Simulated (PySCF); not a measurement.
## Electronic structure of ClH12N3Si4 in real space

| atom | x (Å) | y (Å) | z (Å) |
| --- | --- | --- | --- |
| Si | 1.0839 | -2.0271 | 0.5430 |
| N | 0.4096 | -0.5264 | -0.0544 |
| Si | 0.1004 | -0.0720 | -1.6866 |
| N | 0.0785 | 1.6426 | -1.8438 |
| Si | 1.4465 | 2.7288 | -1.8861 |
| N | -1.3916 | -0.7748 | -2.1663 |
| Si | -2.5277 | -1.4874 | -1.0417 |
| Cl | 1.6256 | -0.8272 | -2.8929 |
| H | 2.5489 | -1.9250 | 0.8264 |
| H | 0.3971 | -2.4077 | 1.8149 |
| H | 0.8542 | -3.0708 | -0.4941 |
| H | 0.3670 | 0.2497 | 0.6014 |
| H | -0.8192 | 2.0101 | -2.1479 |
| H | 2.5643 | 2.0595 | -1.1617 |
| H | 1.8908 | 3.0692 | -3.2729 |
| H | 1.0903 | 4.0060 | -1.1951 |
| H | -1.5814 | -0.9010 | -3.1557 |
| H | -3.7428 | -1.8466 | -1.8339 |
| H | -2.9109 | -0.5154 | 0.0253 |
| H | -2.0127 | -2.7238 | -0.3773 |

Geometry: PBE0-D3(BJ)/def2-SVP.

The calculation used PBE0/pcSseg-1, SCF density, gas phase, non-relativistic (PySCF).

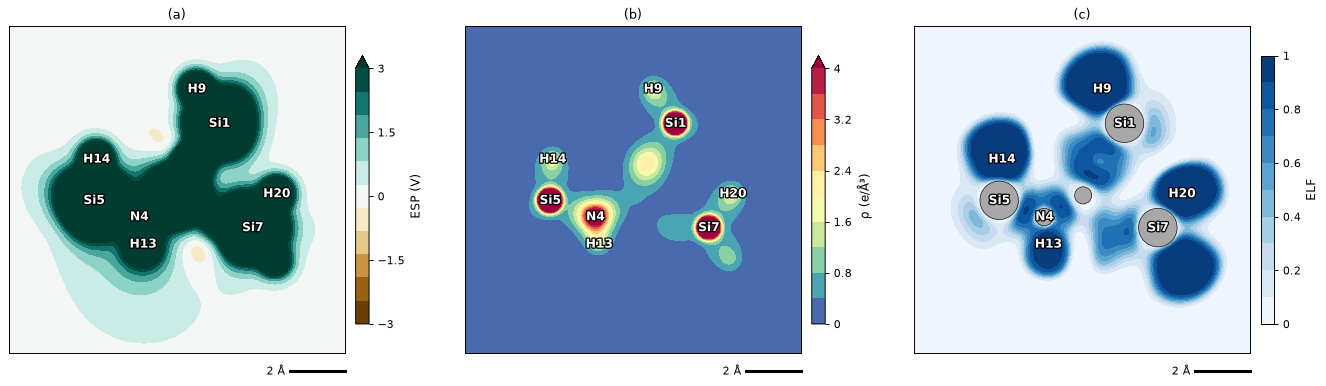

Figure 1. (a) molecular electrostatic potential; (b) electron density; (c) electron localisation function on the plane of atoms N4, Si5 and H14. Grey discs cover the atomic cores in the ELF map.

> What do the fields say about this system?

- Atoms in the plane: Si, N and H.
- Si–N (1.75 Å): ρ is about 1 e/Å³ halfway; the ELF peaks at about 0.90 between the atoms, as expected for a polar covalent bond.
- N–H (1.02 Å): ρ at the midpoint is about 2.7 e/Å³; the ELF climbs to about 1 towards the hydrogen, as it does in any bond to H (a covalent bond by its length).
- Si–H (1.50 Å): ρ is about 0.78 e/Å³ halfway; the ELF climbs to about 1 towards the hydrogen.
- In this plane, outside the dense part of the molecule, the potential is most negative (−0.5 V) near N6, which lies off the plane.

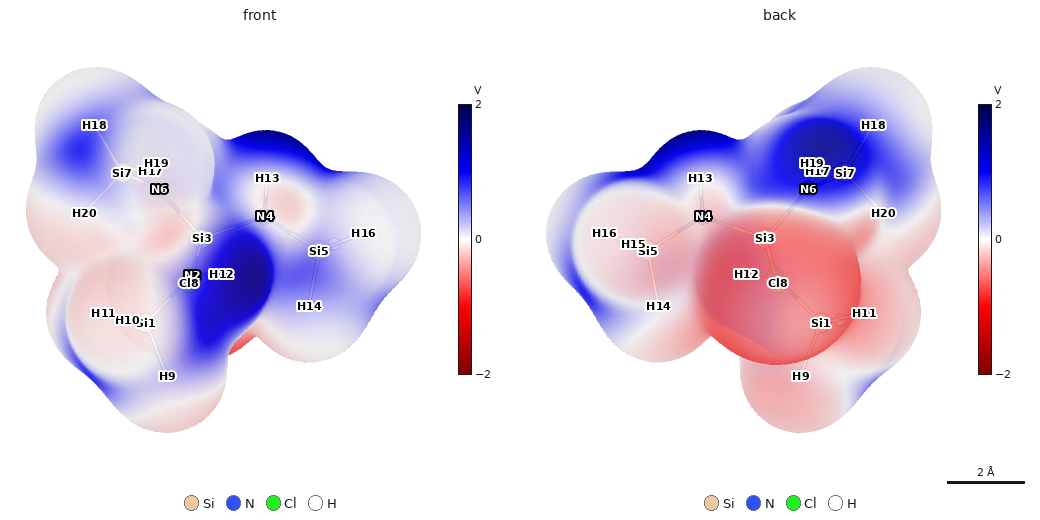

Figure 2. The electrostatic potential painted on the density surface at 0.001 e/bohr³, seen from the front and from behind; the colour scale runs from red (negative) to blue (positive).

> Describe the electrostatic potential map.

The most negative region (about −0.7 V) lies over Cl8, the most positive (about +1.6 V) over H12, H13 and H17.

> How polar is the molecule by this calculation?

Its dipole moment is 2.22 D.

The PBE0/pcSseg-1 NMR shielding run behind this (20 atoms in its input) took 60 s (wall time) on one thread of Arm Neoverse V1, with a peak memory of 1.4 GiB. The host was shared with other jobs.
